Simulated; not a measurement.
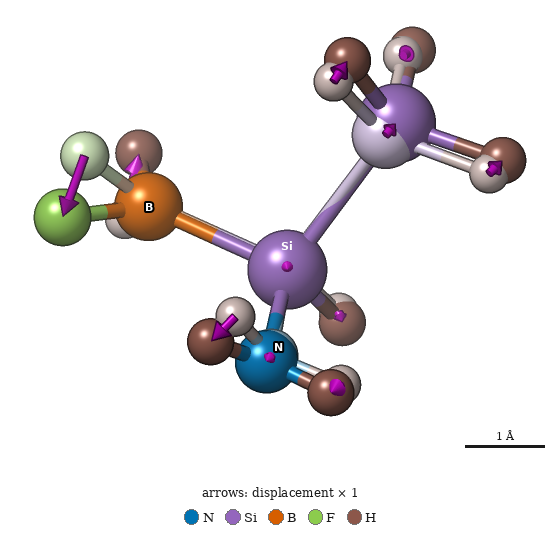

This is a relaxation of BSi2NH7F (coarse preliminary run). The starting structure is drawn faded, the final one solid; purple arrows show the displacements, at their true length. The two geometries are superimposed by the best rigid fit.

The picture is a ball-and-stick view, seen at a tilt.

The start comes from a force field.

All numbers below come from RKS PBE-D4/def2-SVP. (force threshold 0.03 eV/Å; at most 200 steps)

> What did the optimiser do to the structure, and how much energy did it gain?

The energy falls by 0.606 eV in 14 accepted moves (15 points after the start). The largest force component goes from 2.2 to 0.017 eV/Å. The line search rejected the trial step at point 9 of the run, counted from 0. The atom that moves furthest after the best rigid fit is an H atom (0.87 Å). By element the largest moves are H 0.87 Å, F 0.84 Å, Si 0.22 Å, N 0.13 Å, B 0.08 Å. Among the contacts that change: Si–Si 2.202 → 2.381 Å, H–Si 1.440 → 1.510 Å, B–F 1.394 → 1.336 Å, B–H 1.169 → 1.225 Å. Among the angles between lasting bonds that change: N–Si–Si 107.9° → 115.7°, Si–N–H 108.7° → 115.8°, Si–N–H 111.7° → 118.5°. Among other motions, groups turn about B–Si by about 50°. The run took 21 s on 4 threads of Arm Neoverse V2 (shared host).
